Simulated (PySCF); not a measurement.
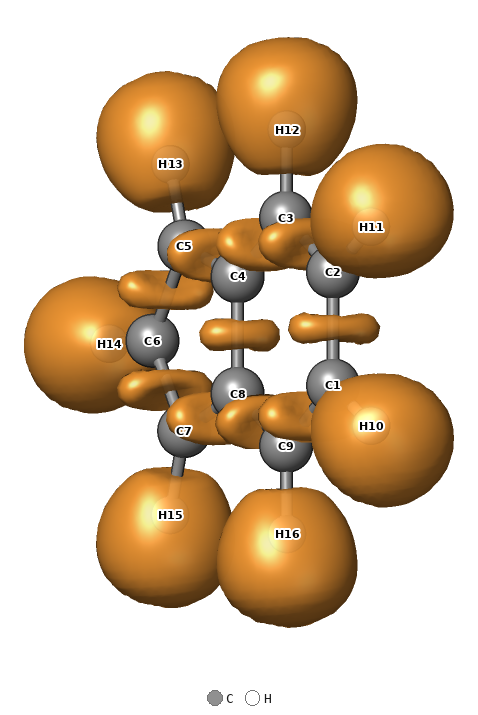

C$_{9}$H$_{7}$ (SMILES c1ccc2[cH-]ccc2c1) (charge −1). Isosurface of the ELF at 0.85 (orange), seen at an oblique angle. Only the valence region is drawn (cores and ρ < 0.01 e/Å³ removed).

Geometry: GFN2-xTB.

These are results of PBE0/pcSseg-1, SCF density, gas phase, non-relativistic (PySCF 2.14.0), not measurements.

The calculation's input:

```
{"job": {"kind": "nmr", "xc": "PBE0", "basis": "pcSseg-1"}, "charge": -1, "multiplicity": 1}
C     -2.134357    -0.540413    -0.024436
C     -2.025012     0.838740     0.213661
C     -0.793583     1.448543     0.281301
C      0.367213     0.690413     0.109583
C      1.732093     1.003199     0.119828
C      2.439043    -0.173909    -0.113160
C      1.554076    -1.237480    -0.272186
C      0.254242    -0.733600    -0.138438
C     -1.012995    -1.318154    -0.198531
H     -3.123815    -0.990041    -0.070235
H     -2.932576     1.424160     0.345260
H     -0.725566     2.519132     0.467273
H      2.163581     1.982308     0.279134
H      3.520462    -0.250321    -0.163131
H      1.823799    -2.267577    -0.465152
H     -1.114202    -2.386055    -0.382182
```

Command:

```sh
OMP_NUM_THREADS=1 python probes_run.py task.json out
```

Q: Describe the localisation domains.

A: At this value the surface marks out ten regions between bonded C–C atoms (shared pairs) and seven regions around hydrogen nuclei. Along the contacts the grid gives the following. C–C (1.38 Å): the ELF peaks at about 0.95 between the atoms, as expected for localised, covalent bonding. C–H (1.08 Å): the ELF climbs to about 1 towards the hydrogen, as it does in any bond to H: a covalent bond by its length.

Timing: the PBE0/pcSseg-1 NMR shielding run behind this (16 atoms in its input) needed 48 s (wall time) on one thread of Arm Neoverse V1, with a peak memory of 0.82 GiB. The host was shared with other jobs, which can slow a run.
